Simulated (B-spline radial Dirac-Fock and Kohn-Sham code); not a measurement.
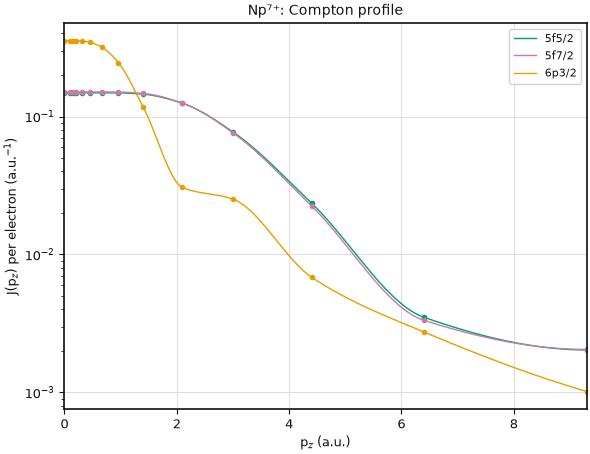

Compton profiles of the subshells 5f5/2, 5f7/2 and 6p3/2, per electron. System: Np⁷⁺ in the configuration [Xe] 4f14 5d10 5f1 6s2 6p5. The calculation used the impulse approximation on Dirac–Fock orbitals (average of configuration) (a B-spline radial atomic code). Open shells are averaged over j.

Which of them has the largest mean momentum?

5f5/2, ⟨p⟩ = 4.42 a.u.
